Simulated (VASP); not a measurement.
# States at the surface and inside: Pd(110)

A slab of 7 layers with Pd(110) faces, not relaxed. Calculated in VASP with the r²SCAN functional (a plane-wave cutoff of 300 eV and 11 × 15 × 1 k-points). The curves give the density of states an atom of a layer. Energies come in steps of 0.2 eV.

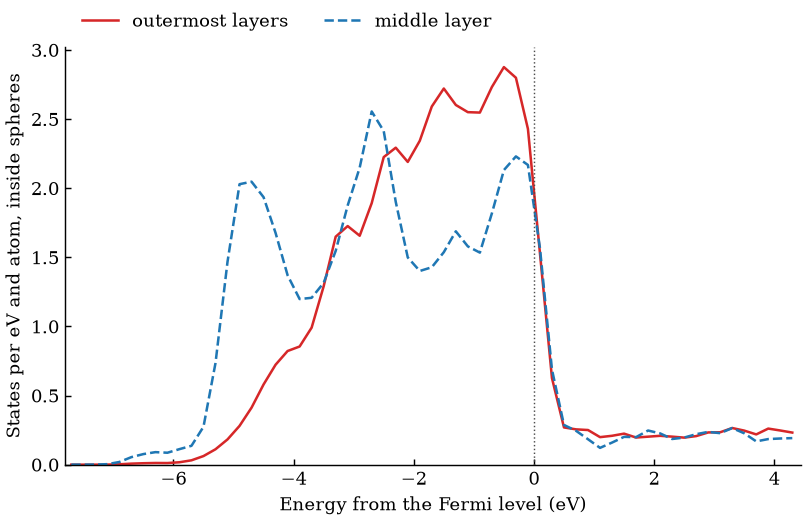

The filled d band is narrower in the outermost layers, with a standard deviation of 1.2 eV against 1.6 eV in the middle. That is what one expects of atoms with fewer neighbours to share electrons with. The centre of the filled d band lies 0.7 eV higher in the outermost layers. Spin–orbit coupling isn't included.

Measured cost: 15 min on 2 MPI ranks of Intel Xeon Platinum 8375C at 2.90GHz (Ice Lake), shared host (VASP, SCF, bands and DOS, r2SCAN, Pd, 7 atoms, k-mesh 11×15×1, cutoff 300 eV).
